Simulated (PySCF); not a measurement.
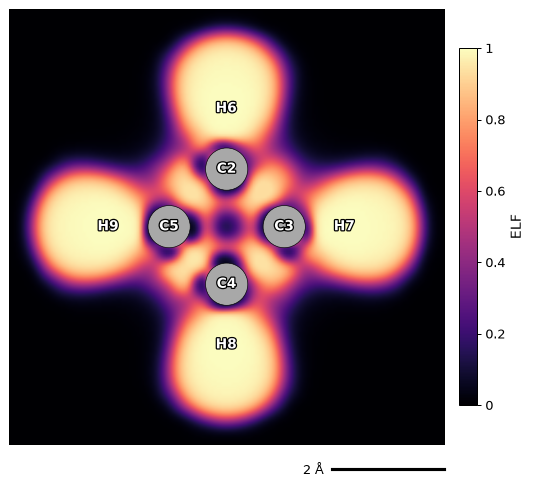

C4H4La (charge +1). Electron localisation function on the plane of atoms C2, C3 and C4. Grey discs cover the atomic cores.

Core potentials replace the inner electrons of La.

Computed with RKS B3LYP, La lcecp-1-SVP with ECP46, C def2-SVP, H def2-SVP; non-relativistic Hamiltonian with scalar-relativistic core potentials where named; density fitting (PySCF).

Input

```
mol = gto.M(atom='''
La    -0.00000    -0.00000    -0.60097
C      1.02744    -0.00000     1.73862
C      0.00000     1.02744     1.73862
C     -1.02744     0.00000     1.73862
C     -0.00000    -1.02744     1.73862
H      2.10881    -0.00000     1.89063
H      0.00000     2.10881     1.89063
H     -2.10881     0.00000     1.89063
H     -0.00000    -2.10881     1.89063''',
    basis={'La': 'lcecp-1-SVP', 'C': 'def2-SVP', 'H': 'def2-SVP'},
    ecp={'La': 'lcecp-1-SVP'},
    charge=1, spin=0)
mf = dft.RKS(mol, xc='B3LYP')
mf.grids.atom_grid = (75, 302)  # f atoms: at least (60, 302), unpruned
mf = mf.density_fit()  # La AutoAux, C def2-universal-JKFIT, H def2-universal-JKFIT
mf.conv_tol = 1e-09; mf.max_cycle = 55
mf.kernel(dm0)
```

Launched as:

```sh
OMP_NUM_THREADS=2 python run.py
```

Describe what can be read from this map.

The section cuts through C and H sites. C–C (1.45 Å): the ELF peaks at about 0.95 between the atoms, as expected for a covalent bond. C–H (1.09 Å): the ELF climbs to about 1 towards the hydrogen, as it does in any bond to H: an ordinary covalent bond to hydrogen.

Timing: the PySCF run behind this (9 atoms in its input) took 24 s (wall time) on 2 threads of Intel Xeon 6975P-C (Granite Rapids). The host was shared, so the time is rough.
